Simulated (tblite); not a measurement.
Run report: AlGa3P4, single-point calculation

- system: AlGa3P4 (Amm2, 8 atoms in the cell)
- method: GFN2-xTB tight binding on a periodic cluster of cells at the zone centre (tblite 0.8.0)

The structure was built on a prototype by a generator; it need not be a known phase. The run did not end well. The geometry comes from this level: r2SCAN (a point of a series of volumes). It belongs to a series of runs on one base structure; here: volume +12%.

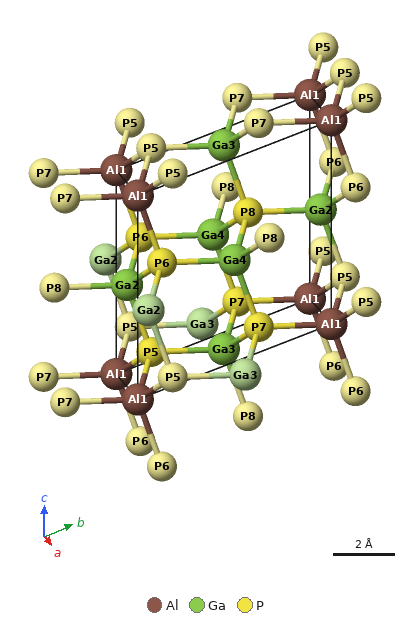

Fig. 1: The structure as given in the input (ball-and-stick view of the cell of the calculation, seen slightly off an axis; neighbours outside the cell are drawn fainter; atoms are numbered from 1 in the order of the input). An atom can appear more than once, as a periodic image. Near neighbours in the periodic cell (some may lie outside the picture): Al has 4 P at 2.45 to 2.46 Å; Ga has 4 P at 2.45 to 2.46 Å; P has 2 Al at 2.45 Å and 2 Ga at 2.45 Å; P has 1 Al at 2.46 Å and 3 Ga at 2.45 to 2.46 Å; P has 4 Ga at 2.46 Å.

## Outcome

| quantity | value |
| --- | --- |
| outcome | not converged |
| space group (tolerance 0.01 Å) | Amm2 (38) |
| hardware | 1 thread of Arm Neoverse V2, 24 GiB of memory available, shared host |
| wall time | 58 s |
| peak memory | 0.19 GiB |

The run did not converge. Its last values are not results.

## The input
```python
import json
from ase import Atoms
from ase.build import make_supercell
from ase.units import Bohr, GPa, Hartree
from tblite.interface import Calculator

atoms = Atoms(['Al', 'Ga', 'Ga', 'Ga', 'P', 'P', 'P', 'P'],
              cell=[[4.01099516, 0.0, 0.0], [0.0, 4.00888248, 5.6651111], [0.0, -4.00888248, 5.6651111]],
              scaled_positions=[[0.0, 0.000290835, 0.000290835], [0.5, 0.000182213, 0.499844459], [0.5, 0.499844459, 0.000182213], [0.0, 0.499809364, 0.499809364], [0.5, 0.124960375, 0.124960375], [0.0, 0.124894227, 0.625083041], [0.0, 0.625083041, 0.124894227], [0.5, 0.624935486, 0.624935486]],
              pbc=True)
cluster = make_supercell(atoms, [[3, 0, 0], [0, 2, -2], [0, 1, 1]])
calc = Calculator('GFN2-xTB', cluster.numbers, cluster.positions / Bohr, lattice=cluster.cell[:] / Bohr, periodic=cluster.pbc)
calc.set('temperature', 0.02 / Hartree)
calc.set('max-iter', 150)
res = calc.singlepoint()
levels = res.get('orbital-energies') * Hartree
nv = round(res.get('orbital-occupations').sum() / 2)
cells = len(cluster) // len(atoms)
out = {'energy_per_cell': res.get('energy') * Hartree / cells, 'homo': levels[nv - 1], 'lumo': levels[nv],
       'stress': (-res.get('virial') * Hartree / cluster.get_volume() / GPa).tolist(), 'charges': res.get('charges')[:len(atoms)].tolist(), 'electrons': 2 * nv / cells}
json.dump(out, open('results.json', 'w'))
for key, value in out.items():
    print(key, value)
```

Run as:
```bash
python run.py
```

## Log
```
------------------------------------------------------------
  cycle        total energy    energy error   density error
------------------------------------------------------------
      1     -175.1445987748  -1.7573730E+02   3.1588187E-01
      2     -178.8487891674  -3.7041904E+00   1.9010724E-01
      3     -178.8883945894  -3.9605422E-02   2.3476435E-01
      4     -179.5965741906  -7.0817960E-01   1.6665733E-01
      5     -179.6994747805  -1.0290059E-01   1.1808738E-01
      6     -179.7962706479  -9.6795867E-02   7.7845614E-02
      7     -179.8211049196  -2.4834272E-02   5.3955718E-02
      8     -179.8649152692  -4.3810350E-02   2.5234104E-02
      9     -179.8697024654  -4.7871963E-03   1.2011634E-02
     10     -179.8703775434  -6.7507800E-04   8.7851076E-03
     11     -179.8705733777  -1.9583423E-04   8.2363732E-03
     12     -179.8706447632  -7.1385586E-05   8.3434150E-03
     13     -179.8706636849  -1.8921664E-05   9.4651371E-03
     14     -179.8706879307  -2.4245745E-05   9.4696370E-03
     15     -179.8705501293   1.3780138E-04   9.4154479E-03
     16     -179.8692420115   1.3081178E-03   8.2643115E-03
     17     -179.8661518855   3.0901260E-03   7.7293112E-03
     18     -179.8606823949   5.4694906E-03   8.9747134E-03
     19     -179.8608119020  -1.2950704E-04   9.1320629E-03
     20     -179.8601052826   7.0661933E-04   8.8928321E-03
     21     -179.8559848318   4.1204508E-03   1.1949353E-02
     22     -179.8572749374  -1.2901056E-03   1.0418193E-02
     23     -179.8588745726  -1.5996352E-03   1.4545132E-02
     24     -179.8545217602   4.3528124E-03   7.4845687E-03
     25     -179.8523362698   2.1854905E-03   2.5672761E-02
     26     -179.8533427228  -1.0064531E-03   1.8748192E-02
     27     -179.8542274788  -8.8475597E-04   1.7175709E-02
     28     -179.8584548095  -4.2273307E-03   2.8630826E-02
     29     -179.8533134633   5.1413462E-03   8.9470408E-03
     30     -179.8408977795   1.2415684E-02   5.1658421E-02
     31     -179.8385657224   2.3320570E-03   5.8583600E-02
     32     -179.8416483506  -3.0826282E-03   4.8981596E-02
     33     -179.8445106643  -2.8623137E-03   3.9581093E-02
     34     -179.8511184614  -6.6077971E-03   1.8545107E-02
     35     -179.8539074362  -2.7889748E-03   1.2251910E-02
     36     -179.8547109734  -8.0353720E-04   1.0913166E-02
     37     -179.8556550253  -9.4405186E-04   1.2185384E-02
     38     -179.8566670130  -1.0119877E-03   1.4389043E-02
     39     -179.8576197699  -9.5275694E-04   1.7171614E-02
     40     -179.8579018090  -2.8203911E-04   1.8074001E-02
     41     -179.8575303129   3.7149612E-04   1.6941892E-02
     42     -179.8560769354   1.4533775E-03   1.2805612E-02
     43     -179.8544539063   1.6230291E-03   1.1621519E-02
     44     -179.8527201568   1.7337495E-03   1.5517794E-02
     45     -179.8501962666   2.5238902E-03   2.4641714E-02
     46     -179.8453124253   4.8838413E-03   4.1779888E-02
     47     -179.8256445232   1.9667902E-02   9.4014458E-02
     48     -179.5185661819   3.0707834E-01   4.7258365E-01
     49     -179.8426822326  -3.2411605E-01   6.8584973E-02
     50     -179.8389824984   3.6997341E-03   6.3511228E-02
     51     -179.7767225405   6.2259958E-02   1.8812664E-01
     52     -175.7429751639   4.0337474E+00   1.8740688E+00
     53     -179.7694867815  -4.0265116E+00   2.8144658E-01
     54     -179.8540160895  -8.4529308E-02   8.3978362E-02
     55     -177.8425249506   2.0114911E+00   1.3561539E+00
     56     -133.9178156103   4.3924709E+01   1.0763887E+01
     57      48.69908914211   1.8261690E+02   1.6948182E+02
     58     -1406.667966525  -1.4553671E+03   9.9285601E+02
     59     -1426.464151820  -1.9796185E+01   6.6763349E+02
     60     -1669.394937866  -2.4293079E+02   5.0555484E+04
     61     -1679.517879299  -1.0122941E+01   9.4479231E+05
     62     -1680.012393157  -4.9451386E-01   1.2924751E+07
     63     -1680.025990632  -1.3597475E-02   1.4249313E+08
     64     -1680.029482627  -3.4919949E-03   1.3174782E+09
     65     -1680.029658118  -1.7549162E-04   1.0489935E+10
     66     -1680.029704516  -4.6397749E-05   7.3340368E+10
     67     -1680.029706619  -2.1028156E-06   4.5704364E+11
     68     -1680.029707352  -7.3257593E-07   2.5690628E+12
     69     -1680.029707305   4.6578862E-08   1.3151827E+13
     70     -1680.029707305  -3.3173819E-10   6.1811012E+13
     71     -1680.029707300   5.8091700E-09   2.6849745E+14
     72     -1680.029707291   9.0012691E-09   1.0841952E+15
     73     -1680.029707286   4.1181920E-09   4.0900254E+15
     74     -1680.029707294  -7.5945081E-09   1.4477006E+16
     75     -1680.029707294  -1.5938895E-10   4.8263974E+16
     76     -1680.029707287   6.8366717E-09   1.5206487E+17
     77     -1680.029707302  -1.4781563E-08   4.5415999E+17
     78     -1680.029707287   1.4752004E-08   1.2892653E+18
     79     -1680.029707290  -2.9478997E-09   3.4873414E+18
     80     -1680.029707291  -5.4797056E-10   9.0080852E+18
     81     -1680.029707280   1.0747499E-08   2.2265795E+19
     82     -1680.029707292  -1.1521252E-08   5.2761729E+19
     83     -1680.029707266   2.5183681E-08   1.2006514E+20
     84     -1680.029707293  -2.6956059E-08   2.6279447E+20
     85     -1680.029707282   1.1832753E-08   5.5405113E+20
     86     -1680.029707274   7.5851858E-09   1.1266917E+21
     87     -1680.029707286  -1.1959855E-08   2.2127292E+21
     88     -1680.029707301  -1.4695843E-08   4.2017376E+21
     89     -1680.029707281   1.9252866E-08   7.7229535E+21
     90     -1680.029707308  -2.6982207E-08   1.3754285E+22
     91     -1680.029707294   1.4562374E-08   2.3758101E+22
     92     -1680.029707291   2.5163445E-09   3.9838100E+22
     93     -1680.029707285   5.9960712E-09   6.4903799E+22
     94     -1680.029707289  -3.3890046E-09   1.0281981E+23
     95     -1680.029707281   7.3030151E-09   1.5850762E+23
     96     -1680.029707292  -1.0159511E-08   2.3796005E+23
     97     -1680.029707308  -1.6327704E-08   3.4812578E+23
     98     -1680.029707303   4.9403752E-09   4.9662572E+23
     99     -1680.029707304  -8.7675289E-10   6.9127669E+23
    100     -1680.029707293   1.1161092E-08   9.3942083E+23
    101     -1680.029707292   9.2381924E-10   1.2470904E+24
    102     -1680.029707271   2.0888592E-08   1.6180721E+24
    103     -1680.029707262   8.3900886E-09   2.0529688E+24
    104     -1680.029707234   2.8285740E-08   2.5483786E+24
    105     -1680.029707259  -2.4449037E-08   3.0963224E+24
    106     -1680.029707286  -2.7060423E-08   3.6840369E+24
    107     -1680.029707282   4.1579824E-09   4.2942199E+24
    108     -1680.029707280   1.8019364E-09   4.9057628E+24
    109     -1680.029707326  -4.6219157E-08   5.4949419E+24
    110     -1680.029707308   1.7663979E-08   6.0369787E+24
    111     -1680.029707309  -5.8071237E-10   6.5078204E+24
    112     -1680.029707312  -2.6827820E-09   6.8859569E+24
    113     -1680.029707318  -6.3023435E-09   7.1540787E+24
    114     -1680.029707327  -9.2484242E-09   7.3003947E+24
    115     -1680.029707319   7.8728135E-09   7.3194708E+24
    116     -1680.029707295   2.4017709E-08   7.2125111E+24
    117     -1680.029707371  -7.5581738E-08   6.9870682E+24
    118     -1680.029707354   1.6449349E-08   6.6562416E+24
    119     -1680.029707327   2.7615215E-08   6.2374721E+24
    120     -1680.029707320   6.5988388E-09   5.7510821E+24
    121     -1680.029707319   1.4870238E-09   5.2187221E+24
    122     -1680.029707316   2.7343958E-09   4.6618809E+24
    123     -1680.029707231   8.4490694E-08   4.1005861E+24
    124     -1680.029707215   1.6851118E-08   3.5523900E+24
    125     -1680.029707049   1.6557806E-07   3.0316870E+24
    126     -1680.029706923   1.2630812E-07   2.5493725E+24
    127     -1680.029706611   3.1147374E-07   2.1128118E+24
    128     -1680.029706265   3.4664072E-07   1.7260669E+24
    129     -1680.029705659   6.0574189E-07   1.3903106E+24
    130     -1680.029704892   7.6694459E-07   1.1043561E+24
    131     -1680.029703702   1.1896209E-06   8.6523258E+23
    132     -1680.029702102   1.6002568E-06   6.6875043E+23
    133     -1680.029699905   2.1969652E-06   5.1001350E+23
    134     -1680.029697023   2.8817196E-06   3.8385083E+23
    135     -1680.029693367   3.6559766E-06   2.8515523E+23
    136     -1680.029689138   4.2294469E-06   2.0912751E+23
    137     -1680.029685175   3.9627666E-06   1.5143386E+23
    138     -1680.029683501   1.6736192E-06   1.0828942E+23
    139     -1680.029688472  -4.9707787E-06   7.6483494E+22
    140     -1680.029710786  -2.2313864E-05   5.3362181E+22
    141     -1680.029769496  -5.8709568E-05   3.6782984E+22
    142     -1680.029907225  -1.3772962E-04   2.5053515E+22
    143     -1680.030198613  -2.9138754E-04   1.6863812E+22
    144     -1680.030800965  -6.0235226E-04   1.1219142E+22
    145     -1680.031986431  -1.1854663E-03   7.3777132E+21
    146     -1680.034304431  -2.3179992E-03   4.7958603E+21
    147     -1680.038695963  -4.3915321E-03   3.0816717E+21
    148     -1680.046993423  -8.2974599E-03   1.9571163E+21
    149     -1680.062284647  -1.5291225E-02   1.2279659E+21
    150     -1680.090384540  -2.8099893E-02   7.6056121E+20
------------------------------------------------------------

 total:                                  57.732 sec
tblite.exceptions.TBLiteRuntimeError: SCF not converged in 150 cycles
```
